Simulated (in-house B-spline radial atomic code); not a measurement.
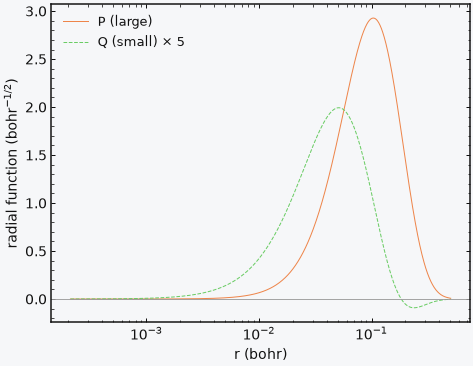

The Am⁷⁰⁺ ion; electrons: [Ar] 3d7 (open shells shared over both j by 2j + 1). All numbers are computed, not measured: Dirac-Coulomb relativistic LDA (MacDonald-Vosko exchange, VWN5), spherical fractional occupations, Fermi nucleus, basis-set limit (an in-house B-spline radial code).

The plot shows the large and small radial components of one occupied spinor.

Q: Which spinor (n, l, j) is it?

Answer: It is 3d3/2. The spinor has κ = 2: the large component has l = 2 and 0 radial nodes, the small one has l = 1. The small component carries 1.0 % of the norm; ⟨r⟩ = 0.123 bohr and the eigenvalue is −8724 eV. The nodes of P give n − l − 1 and its extent picks the shell; Q has as many nodes as P for κ < 0 and one more for κ > 0.

Run time: the calculation behind this took 0.35 s of wall time on one thread (processor not recorded).
